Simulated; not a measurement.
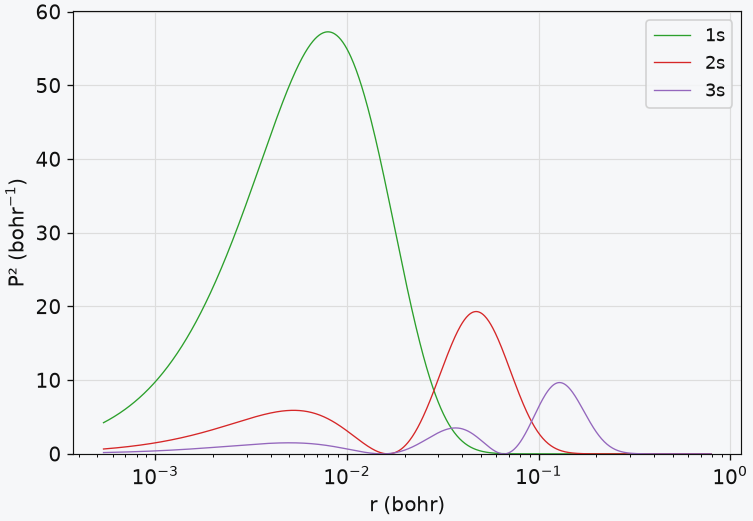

System: the Np⁸⁰⁺ ion, configuration [Ne] 3s2 3p1. Level of theory: scalar-relativistic Kohn-Sham, r2SCAN, spin-unpolarised, spherical densities, finite nucleus. Computed with the in-house radial solver.

The plot shows the radial probability densities P² of 3s, 2s and 1s.

What does the plot show?

1s: outer maximum at 0.00797 bohr, ⟨r⟩ = 0.0134 bohr, 0 nodes, eigenvalue −127.0 keV; 2s: outer maximum at 0.0472 bohr, ⟨r⟩ = 0.0558 bohr, 1 node, eigenvalue −29.91 keV; 3s: outer maximum at 0.129 bohr, ⟨r⟩ = 0.136 bohr, 2 nodes, eigenvalue −12.13 keV.

Timing: the run behind this took 0.05 s of wall time on one thread (processor not recorded).
